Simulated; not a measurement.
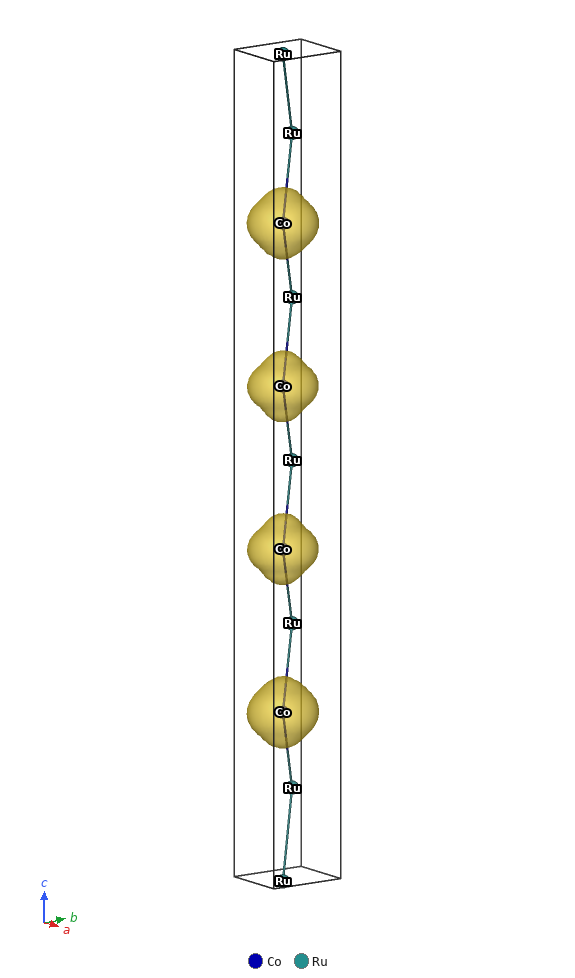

Co2Ru3. Isosurfaces of the magnetisation density (up minus down) at +0.06 (yellow) and −0.06 e/Å³ (cyan), seen slightly off an axis. Sticks mark near contacts.

Space group P-6m2; a structure generated by program, which may or may not match a known phase; the SCF solution may not be the lowest one; the program warned that another magnetic order may lie lower; spin-polarised.

These are results of DFT PBE, scalar-relativistic, plane waves, PAW, not measurements.

Core electrons are frozen (PAW), and the valence fields are smoothed inside the atomic spheres.

```cif
data_structure
_symmetry_space_group_name_H-M 'P 1'
_symmetry_Int_Tables_number 1
_cell_length_a 2.6651
_cell_length_b 2.6651
_cell_length_c 20.6090
_cell_angle_alpha 90.000
_cell_angle_beta 90.000
_cell_angle_gamma 120.000
_cell_volume 126.77
loop_
_atom_site_label
_atom_site_type_symbol
_atom_site_fract_x
_atom_site_fract_y
_atom_site_fract_z
_atom_site_occupancy
Co1 Co 0.66667 0.33333 0.79559 1
Co2 Co 0.66667 0.33333 0.20441 1
Co3 Co 0.66667 0.33333 0.40140 1
Co4 Co 0.66667 0.33333 0.59860 1
Ru1 Ru 0.33333 0.66667 0.69704 1
Ru2 Ru 0.33333 0.66667 0.89568 1
Ru3 Ru 0.33333 0.66667 0.10432 1
Ru4 Ru 0.33333 0.66667 0.30296 1
Ru5 Ru 0.33333 0.66667 0.50000 1
Ru6 Ru 0.66667 0.33333 0.00000 1
```

Where is the spin, and how is it ordered?

Answer. The largest spin moments sit on Co: +1.2 μB (×2) and +1.0 μB (×2) in one cell of 10 atoms, with smaller moments on other sites: Ru (±0.06 μB): parallel moments (a ferromagnetic arrangement) in this solution. The cell of the calculation (10 atoms) carries 4.4 μB of net spin moment. Only one sign reaches the isovalue.

Timing: the PBE cell relaxation behind this (10 atoms in its input) took 9.7 min of wall time on 4 threads of Intel Xeon at 2.5 GHz (Skylake/Cascade Lake), with a peak memory of 1.6 GiB. Launch command: `dft run input.yaml --threads 4 --pin off --max-ram 8192MiB --backend cpu --events-out ev --progress --plain --runs-dir out`. The host was shared, and the program was a development build.
